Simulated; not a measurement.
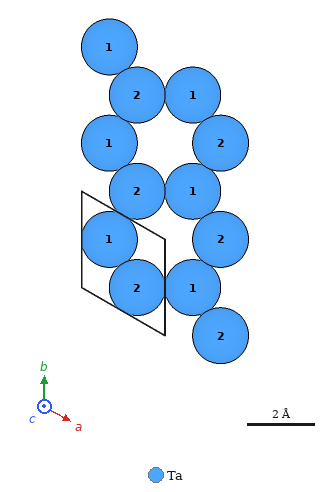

**Figure 1.** The input geometry (spheres-only view of the cell of the calculation, repeated 2 × 3 × 1, along the c axis; atoms are numbered from 1 in the order of the input).

## Ta: geometry relaxation (part 1 of 2)

The run: geometry relaxation of Ta (2 atoms in the cell). Method and program: DFT, LDA, PAW with the program's default frozen-core files, scalar-relativistic, no spin polarisation.

The structure was built on a prototype by a generator; it need not be a known phase. It belongs to a series of runs on one base structure; here: hcp relaxed, PAW files. Figures and captions count atoms from 1; the log counts them from 0 in places.

**The input**
```yaml
crystal:
  lattice:
    - [2.9079220272, 0.0, 0.0]
    - [-1.4539610136, 2.5183343478, 0.0]
    - [0.0, 0.0, 4.7108336841]
  atoms:
    - { symbol: Ta, position: [0.3333333333, 0.6666666667, 0.25] }
    - { symbol: Ta, position: [0.6666666667, 0.3333333333, 0.75] }
kpoints:
  mp_grid: { grid: [16, 16, 9] }
scf:
  occupations: { method: fermi_dirac, width: 0.05 }
hamiltonian:
  xc: lda
  pseudopotentials: { kind: paw }
output:
  forces: true
  stress: true
relax:
  f_tol: 0.005
  max_steps: 40
  cell: {}
```

Hardware: 1 thread of Arm Neoverse V1, 24 GiB of memory available, shared host.

Launched with:
```bash
dft run input.yaml --threads 1 --pin off --max-ram 3072MiB --backend cpu --events-out ev --progress --plain --runs-dir out
```

**What the program printed**
```
Engine: dft, aarch64-unknown-linux-gnu
Pseudopotentials: kind: paw
Pseudopotential: Ta, paw, valence charge 13, recommended cutoff 420 eV (normal), Ta.paw
Functional definition: SPW92
  exchange = slater_x
  correlation = pw_c
Crystal: 2 atoms, lattice volume = 34.498 Å³
Basis set: ecut = 420 eV, 687 PW (Γ)
Bands: 17, of which v1, the nominal top of the filled ones, is band 13 counted from 1 (12 counted from 0)
Symmetry: 24 space group operations
Space group: P63/mmc (ITA 194), of the structure as read, at distance tolerance 3.3e-5 Å
k-points: 150 of 2304
Non-local potential: Ta, projectors of the file, l = 0: 3, l = 1: 2, l = 2: 2, l = 3: 1
PAW form: soft (Blöchl's): semilocal exchange-correlation on the pseudo side does not see the compensation charge
PAW frozen core: Ta, regenerated for the run's functional, and the local potential with it (the file was generated under x = pbe(κ = 0.804, μ = 0.2195149727645171), c = pbe(β = 0.06672455060314922))
PAW one-centre angular grid: Ta, 590 points (default); XC on 64 Gauss nodes
Initial density: superposition of atomic densities (neutral atoms: chi_scale 0, normalization atom), corrected by the library's trained network
Initial wavefunctions: pseudopotential atomic-orbital guess
Functional: x = slater, c = lda
SCF iter   1: F=—  HF=-19364.502037 eV  |F-HF|=—  |Δ(HF+E_count)|=         —  Δρ=9.34e-3  dr2=2.37e-2  ethr=1.77e-3  ⟨swp⟩=5.7  Hψ=11443  notcnv=0
preconditioner: auto → none  [metal: Δε(μ)=0.010 eV  Ē_g=4.843 eV  σ=0.050 eV  W_gap=0.05  n_scr=8 (ndim 8)  ℏωp=20.0 eV  f_vac=0.000  D(μ)=2.67/eV (n_scr^D=34)  sad-step TF]
SCF iter   2: F=—  HF=-19364.496907 eV  |F-HF|=—  |Δ(HF+E_count)|=   5.13e-3  Δρ=5.75e-3  dr2=9.74e-3  ethr=9.12e-5  ⟨swp⟩=1.2  Hψ=3810  notcnv=0
SCF iter   3: F=—  HF=-19364.493643 eV  |F-HF|=—  |Δ(HF+E_count)|=   3.26e-3  Δρ=4.62e-4  dr2=3.77e-5  ethr=3.75e-5  ⟨swp⟩=2.0  Hψ=3306  notcnv=0
SCF iter   4: F=—  HF=-19364.493617 eV  |F-HF|=—  |Δ(HF+E_count)|=   2.51e-5  Δρ=1.09e-4  dr2=2.56e-6  ethr=1.45e-7  ⟨swp⟩=2.0  Hψ=4573  notcnv=0
iter 5 did not close the SCF: its close was put off for the readings that it lacked (scf_convergence_deferred on its scf_iter line)
SCF iter   5: F=-19364.493617 eV  HF=-19364.493617 eV  |F-HF|=1.08e-8  |Δ(HF+E_count)|=   7.23e-7  Δρ=1.89e-5  dr2=5.29e-8  ethr=9.85e-9  ⟨swp⟩=2.2  Hψ=3480  notcnv=0
SCF iter   6: F=-19364.493617 eV  HF=-19364.493617 eV  |F-HF|=8.11e-10  |Δ(HF+E_count)|=  5.71e-10  Δρ=4.42e-6  dr2=3.01e-9  ethr=2.03e-10  ⟨swp⟩=2.4  Hψ=9234  notcnv=0
SCF 1 converged in 6 iterations: F = -19364.493617 eV  dr2 = 3.01e-9
  greatest PAW one-centre occupation: 1.000 electrons in one spin orbital (limit 2), on the Ta atom at site 1 (counted from 0), in its partial waves of l = 0
relax step   1: F+E_penalty+E_count = -19364.49361670 eV  Δ(F+E_penalty+E_count) = +0.000e0 eV  max|allowed force component| = 8.327e-17 eV/Å  Δτ_max = 0.0000 Å  P = +5.100 GPa  Ω = 34.498 Å³  (6 SCF iters, dr2 threshold 1.00e-7 eV, accepted)
Crystal: 2 atoms, lattice volume = 36.188 Å³
Basis set: ecut = 420 eV, 713 PW (Γ)
Initial density: handed on by an earlier stage of this run
Initial wavefunctions: those handed on with the density
iter 1 solved again at ethr=6.59e-5 eV; its pass at ethr=3.10e-3 eV (dr2=1.71e-2 eV) is discarded
SCF iter   1: F=—  HF=-19364.575327 eV  |F-HF|=—  |Δ(HF+E_count)|=         —  Δρ=7.01e-3  dr2=1.77e-2  ethr=6.59e-5  ⟨swp⟩=1.0  Hψ=17098  notcnv=0
preconditioner: auto → Kerker (q_TF=auto, 2.582 Å⁻¹)  [metal: Δε(μ)=0.005 eV  Ē_g=4.664 eV  σ=0.050 eV  W_gap=0.02  n_scr=10 (ndim 8)  ℏωp=19.5 eV  f_vac=0.000  D(μ)=2.54/eV (n_scr^D=34)]
SCF iter   2: F=—  HF=-19364.571195 eV  |F-HF|=—  |Δ(HF+E_count)|=   4.13e-3  Δρ=3.94e-3  dr2=5.90e-3  ethr=6.59e-5  ⟨swp⟩=1.0  Hψ=2550  notcnv=0
SCF iter   3: F=—  HF=-19364.569123 eV  |F-HF|=—  |Δ(HF+E_count)|=   2.07e-3  Δρ=3.92e-4  dr2=2.91e-5  ethr=2.27e-5  ⟨swp⟩=2.2  Hψ=3153  notcnv=0
SCF iter   4: F=—  HF=-19364.569125 eV  |F-HF|=—  |Δ(HF+E_count)|=   2.59e-6  Δρ=3.99e-5  dr2=2.55e-7  ethr=1.12e-7  ⟨swp⟩=2.7  Hψ=4742  notcnv=0
iter 5 did not close the SCF: its close was put off for the readings that it lacked (scf_convergence_deferred on its scf_iter line)
SCF iter   5: F=-19364.569125 eV  HF=-19364.569125 eV  |F-HF|=1.21e-9  |Δ(HF+E_count)|=   2.33e-8  Δρ=5.46e-6  dr2=4.24e-9  ethr=9.81e-10  ⟨swp⟩=1.1  Hψ=2567  notcnv=0
SCF iter   6: F=-19364.569125 eV  HF=-19364.569125 eV  |F-HF|=1.09e-11  |Δ(HF+E_count)|=   1.18e-9  Δρ=6.68e-7  dr2=1.08e-10  ethr=1.63e-11  ⟨swp⟩=1.7  Hψ=6663  notcnv=0
SCF 2 converged in 6 iterations: F = -19364.569125 eV  dr2 = 1.08e-10
relax step   2: F+E_penalty+E_count = -19364.56912514 eV  Δ(F+E_penalty+E_count) = -7.551e-2 eV  max|allowed force component| = 1.018e-16 eV/Å  Δτ_max = 0.0000 Å  P = -5.137 GPa  Ω = 36.188 Å³  energy of the carried Pulay correction = -4.647e-4 eV  (6 SCF iters, dr2 threshold 2.00e-7 eV, accepted)
Crystal: 2 atoms, lattice volume = 35.863 Å³
iter 1 solved again at ethr=3.85e-5 eV; its pass at ethr=3.10e-3 eV (dr2=1.00e-2 eV) is discarded
SCF iter   1: F=—  HF=-19364.612511 eV  |F-HF|=—  |Δ(HF+E_count)|=         —  Δρ=5.01e-3  dr2=1.06e-2  ethr=3.85e-5  ⟨swp⟩=1.1  Hψ=16539  notcnv=0
preconditioner: auto → Kerker (q_TF=auto, 2.586 Å⁻¹)  [metal: Δε(μ)=0.005 eV  Ē_g=4.712 eV  σ=0.050 eV  W_gap=0.02  n_scr=10 (ndim 8)  ℏωp=19.6 eV  f_vac=0.000  D(μ)=2.67/eV (n_scr^D=34)]
SCF iter   2: F=—  HF=-19364.609811 eV  |F-HF|=—  |Δ(HF+E_count)|=   2.70e-3  Δρ=2.84e-3  dr2=3.54e-3  ethr=3.85e-5  ⟨swp⟩=1.0  Hψ=2551  notcnv=0
SCF iter   3: F=—  HF=-19364.608469 eV  |F-HF|=—  |Δ(HF+E_count)|=   1.34e-3  Δρ=3.01e-4  dr2=1.63e-5  ethr=1.36e-5  ⟨swp⟩=2.3  Hψ=3208  notcnv=0
SCF iter   4: F=—  HF=-19364.608472 eV  |F-HF|=—  |Δ(HF+E_count)|=   3.77e-6  Δρ=3.43e-5  dr2=2.78e-7  ethr=6.26e-8  ⟨swp⟩=2.7  Hψ=4793  notcnv=0
iter 5 did not close the SCF: its close was put off for the readings that it lacked (scf_convergence_deferred on its scf_iter line)
SCF iter   5: F=-19364.608472 eV  HF=-19364.608472 eV  |F-HF|=2.10e-9  |Δ(HF+E_count)|=   1.76e-8  Δρ=5.50e-6  dr2=8.65e-9  ethr=1.07e-9  ⟨swp⟩=1.1  Hψ=2569  notcnv=0
SCF iter   6: F=-19364.608472 eV  HF=-19364.608472 eV  |F-HF|=2.00e-10  |Δ(HF+E_count)|=   1.61e-9  Δρ=1.06e-6  dr2=4.69e-10  ethr=3.33e-11  ⟨swp⟩=1.9  Hψ=6816  notcnv=0
SCF 3 converged in 6 iterations: F = -19364.608472 eV  dr2 = 4.69e-10
relax step   3: F+E_penalty+E_count = -19364.60847237 eV  Δ(F+E_penalty+E_count) = -3.935e-2 eV  max|allowed force component| = 5.204e-18 eV/Å  Δτ_max = 0.0000 Å  P = -3.184 GPa  Ω = 35.863 Å³  energy of the carried Pulay correction = -3.786e-4 eV  (6 SCF iters, dr2 threshold 2.00e-7 eV, accepted)
Crystal: 2 atoms, lattice volume = 35.312 Å³
Basis set: ecut = 420 eV, 701 PW (Γ)
iter 1 solved again at ethr=7.63e-6 eV; its pass at ethr=3.10e-3 eV (dr2=1.98e-3 eV) is discarded
SCF iter   1: F=—  HF=-19364.616405 eV  |F-HF|=—  |Δ(HF+E_count)|=         —  Δρ=2.13e-3  dr2=1.98e-3  ethr=7.63e-6  ⟨swp⟩=1.9  Hψ=16363  notcnv=0
preconditioner: auto → Kerker (q_TF=auto, 2.593 Å⁻¹)  [metal: Δε(μ)=0.003 eV  Ē_g=4.790 eV  σ=0.050 eV  W_gap=0.02  n_scr=10 (ndim 8)  ℏωp=19.8 eV  f_vac=0.000  D(μ)=2.70/eV (n_scr^D=36)]
SCF iter   2: F=—  HF=-19364.615936 eV  |F-HF|=—  |Δ(HF+E_count)|=   4.69e-4  Δρ=1.20e-3  dr2=6.52e-4  ethr=7.61e-6  ⟨swp⟩=1.0  Hψ=2552  notcnv=0
SCF iter   3: F=—  HF=-19364.615689 eV  |F-HF|=—  |Δ(HF+E_count)|=   2.47e-4  Δρ=1.36e-4  dr2=5.09e-6  ethr=2.51e-6  ⟨swp⟩=2.2  Hψ=3237  notcnv=0
SCF iter   4: F=—  HF=-19364.615687 eV  |F-HF|=—  |Δ(HF+E_count)|=   1.68e-6  Δρ=2.04e-5  dr2=9.82e-8  ethr=1.96e-8  ⟨swp⟩=2.3  Hψ=3857  notcnv=0
iter 5 did not close the SCF: its close was put off for the readings that it lacked (scf_convergence_deferred on its scf_iter line)
SCF iter   5: F=-19364.615687 eV  HF=-19364.615687 eV  |F-HF|=1.00e-9  |Δ(HF+E_count)|=   2.31e-8  Δρ=2.90e-6  dr2=2.96e-9  ethr=3.78e-10  ⟨swp⟩=2.3  Hψ=3495  notcnv=0
SCF iter   6: F=-19364.615687 eV  HF=-19364.615687 eV  |F-HF|=5.46e-11  |Δ(HF+E_count)|=  7.97e-10  Δρ=6.46e-7  dr2=1.10e-10  ethr=1.14e-11  ⟨swp⟩=1.4  Hψ=7063  notcnv=0
SCF 4 converged in 6 iterations: F = -19364.615687 eV  dr2 = 1.10e-10
relax step   4: F+E_penalty+E_count = -19364.61568692 eV  Δ(F+E_penalty+E_count) = -7.215e-3 eV  max|allowed force component| = 7.401e-17 eV/Å  Δτ_max = 0.0000 Å  P = +0.137 GPa  Ω = 35.312 Å³  energy of the carried Pulay correction = -2.293e-4 eV  (6 SCF iters, dr2 threshold 2.00e-7 eV, accepted)
Crystal: 2 atoms, lattice volume = 35.324 Å³
iter 1 solved again at ethr=2.05e-7 eV; its pass at ethr=3.10e-3 eV (dr2=5.32e-5 eV) is discarded
SCF iter   1: F=—  HF=-19364.615911 eV  |F-HF|=—  |Δ(HF+E_count)|=         —  Δρ=4.73e-4  dr2=9.55e-5  ethr=2.05e-7  ⟨swp⟩=2.2  Hψ=15597  notcnv=0
eigensolver tolerance schedule calibrated: the retry pair's looser diagonalisation under-reported the residual by θ = 0.44 (0.11/decade); ethr = c·dr2/N_el runs at the constant in force after the calibration composes with the one it found (an armed cap, an earlier calibration), c = 8.9e-2
preconditioner: auto → Kerker (q_TF=auto, 2.592 Å⁻¹)  [metal: Δε(μ)=0.005 eV  Ē_g=4.788 eV  σ=0.050 eV  W_gap=0.02  n_scr=10 (ndim 8)  ℏωp=19.8 eV  f_vac=0.000  D(μ)=2.69/eV (n_scr^D=34)]
SCF iter   2: F=—  HF=-19364.615886 eV  |F-HF|=—  |Δ(HF+E_count)|=   2.46e-5  Δρ=2.63e-4  dr2=3.08e-5  ethr=2.05e-7  ⟨swp⟩=1.4  Hψ=2754  notcnv=0
SCF iter   3: F=—  HF=-19364.615874 eV  |F-HF|=—  |Δ(HF+E_count)|=   1.21e-5  Δρ=2.81e-5  dr2=2.30e-7  ethr=1.05e-7  ⟨swp⟩=2.2  Hψ=3217  notcnv=0
iter 4 did not close the SCF: its close was put off for the readings that it lacked (scf_convergence_deferred on its scf_iter line)
SCF iter   4: F=-19364.615874 eV  HF=-19364.615874 eV  |F-HF|=1.20e-9  |Δ(HF+E_count)|=   1.05e-7  Δρ=4.33e-6  dr2=3.68e-9  ethr=7.86e-10  ⟨swp⟩=2.3  Hψ=3799  notcnv=0
iter 5 did not close the SCF: its close was put off for the readings that it lacked (scf_convergence_deferred on its scf_iter line)
SCF iter   5: F=-19364.615874 eV  HF=-19364.615874 eV  |F-HF|=3.64e-11  |Δ(HF+E_count)|=   1.21e-9  Δρ=5.81e-7  dr2=1.01e-10  ethr=1.26e-11  ⟨swp⟩=2.0  Hψ=4027  notcnv=0
SCF iter   6: F=-19364.615874 eV  HF=-19364.615874 eV  |F-HF|=7.28e-12  |Δ(HF+E_count)|=  2.91e-11  Δρ=1.16e-7  dr2=3.64e-12  ethr=1.00e-12  ⟨swp⟩=1.0  Hψ=5702  notcnv=0
SCF 5 converged in 6 iterations: F = -19364.615874 eV  dr2 = 3.64e-12
relax step   5: F+E_penalty+E_count = -19364.61587403 eV  Δ(F+E_penalty+E_count) = -1.871e-4 eV  max|allowed force component| = 2.313e-18 eV/Å  Δτ_max = 0.0000 Å  P = +0.021 GPa  Ω = 35.324 Å³  energy of the carried Pulay correction = -2.325e-4 eV  (6 SCF iters, dr2 threshold 2.00e-7 eV, accepted)
Initial wavefunctions: pseudopotential atomic-orbital guess (no wavefunctions were taken with the density)
iter 1 solved again at ethr=1.12e-7 eV; its pass at ethr=3.10e-3 eV (dr2=2.92e-5 eV) is discarded
SCF iter   1: F=—  HF=-19364.616591 eV  |F-HF|=—  |Δ(HF+E_count)|=         —  Δρ=4.05e-4  dr2=1.71e-6  ethr=1.12e-7  ⟨swp⟩=3.0  Hψ=17787  notcnv=0
preconditioner: auto → Kerker (q_TF=auto, 2.592 Å⁻¹)  [metal: Δε(μ)=0.007 eV  Ē_g=4.787 eV  σ=0.050 eV  W_gap=0.04  n_scr=10 (ndim 8)  ℏωp=19.8 eV  f_vac=0.000  D(μ)=2.69/eV (n_scr^D=34)]
SCF iter   2: F=—  HF=-19364.616606 eV  |F-HF|=—  |Δ(HF+E_count)|=   1.47e-5  Δρ=2.07e-4  dr2=4.51e-7  ethr=6.57e-9  ⟨swp⟩=1.0  Hψ=2553  notcnv=0
SCF iter   3: F=—  HF=-19364.616611 eV  |F-HF|=—  |Δ(HF+E_count)|=   4.97e-6  Δρ=1.73e-6  dr2=3.10e-10  ethr=1.74e-9  ⟨swp⟩=1.0  Hψ=2550  notcnv=0
iter 4 did not close the SCF: its close was put off for the readings that it lacked (scf_convergence_deferred on its scf_iter line)
SCF iter   4: F=-19364.616611 eV  HF=-19364.616611 eV  |F-HF|=3.64e-12  |Δ(HF+E_count)|=  2.04e-10  Δρ=3.12e-7  dr2=1.83e-11  ethr=1.19e-12  ⟨swp⟩=2.2  Hψ=4583  notcnv=0
iter 5 did not close the SCF: its close was put off for the readings that it lacked (scf_convergence_deferred on its scf_iter line)
SCF iter   5: F=-19364.616611 eV  HF=-19364.616611 eV  |F-HF|=7.28e-12  |Δ(HF+E_count)|=  1.09e-11  Δρ=3.88e-8  dr2=2.97e-13  ethr=1.00e-12  ⟨swp⟩=1.0  Hψ=2550  notcnv=0
iter 6 did not close the SCF: its close was put off for the readings that it lacked (scf_convergence_deferred on its scf_iter line)
SCF iter   6: F=-19364.616611 eV  HF=-19364.616611 eV  |F-HF|=3.64e-12  |Δ(HF+E_count)|=  1.09e-11  Δρ=1.00e-8  dr2=3.04e-14  ethr=1.00e-12  ⟨swp⟩=1.0  Hψ=2550  notcnv=0
iter 7 did not close the SCF: its close was put off for the readings that it lacked (scf_convergence_deferred on its scf_iter line)
SCF iter   7: F=-19364.616611 eV  HF=-19364.616611 eV  |F-HF|=0.00e0  |Δ(HF+E_count)|=  3.64e-12  Δρ=2.67e-9  dr2=2.21e-15  ethr=1.00e-12  ⟨swp⟩=1.0  Hψ=2550  notcnv=0
SCF iter   8: F=-19364.616611 eV  HF=-19364.616611 eV  |F-HF|=3.64e-12  |Δ(HF+E_count)|=  3.64e-12  Δρ=3.08e-10  dr2=2.96e-17  ethr=1.00e-12  ⟨swp⟩=2.6  Hψ=7698  notcnv=0
SCF 6 converged in 8 iterations: F = -19364.616611 eV  dr2 = 2.96e-17
```

Timing: the run behind this (2 atoms in its input) took 31 s of wall time on one thread of Arm Neoverse V1. The machine was shared, so the time is rough. The program was a development build.
